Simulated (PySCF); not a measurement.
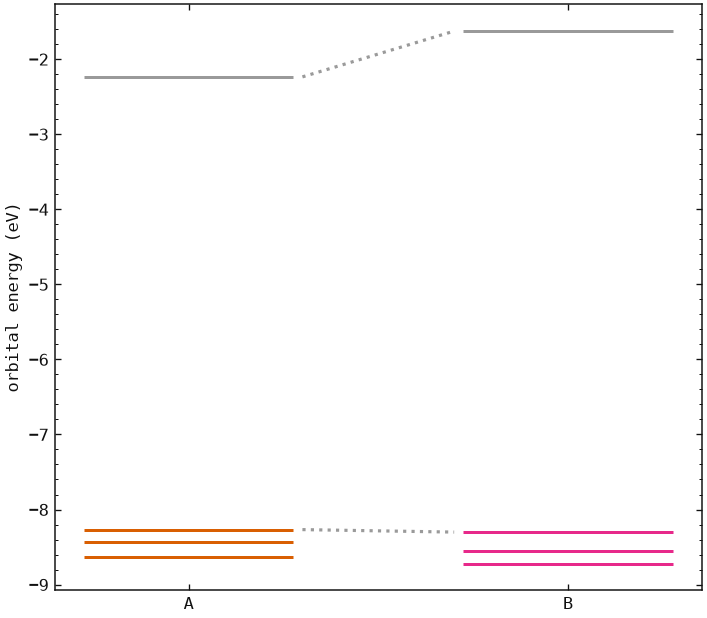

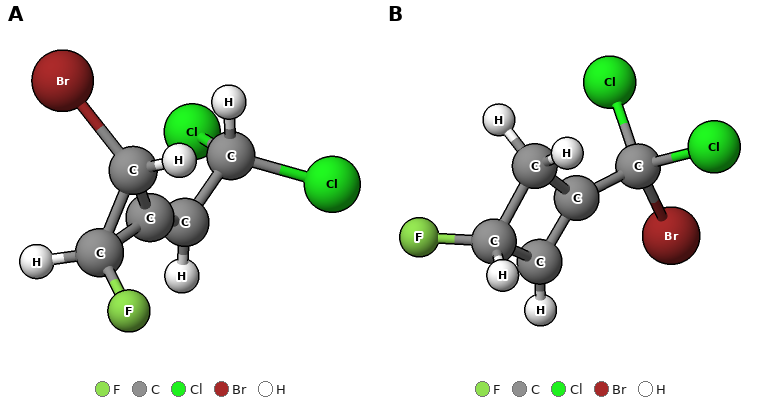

Related molecules: A is C₅H₄BrCl₂F, SMILES F[C@@H]1/C(=C/C(Cl)Cl)[C@H]1Br; B is C₅H₄BrCl₂F, SMILES F[C@H]1C=C(C(Cl)(Cl)Br)C1. Frontier orbital energies, PBE0/def2-SVPD, PySCF, at a GFN2-xTB geometry (no frequency check); drawn are at most three filled levels and, in grey, the LUMO with any level within 0.03 eV of it; dotted lines join the HOMOs and the LUMOs.

What does the change do to the frontier levels?

From A to B the HOMO hardly moves and the LUMO rises by 0.61 eV, so the separation goes from 6.03 to 6.67 eV.

Limits of at least one run: one conformer of a flexible molecule; spin-orbit coupling is left out, and with Br it can shift these levels and split any degenerate set; the tight-binding geometry is rougher than a DFT one and adds to the error.

Of two timed runs behind this (TDDFT PBE0/def2-SVPD; inputs of 13 atoms), the shorter took 73 s of wall time and the longer 83 s, on one thread of Arm Neoverse V1 or Arm Neoverse V2. The hosts were shared, so the times are rough.
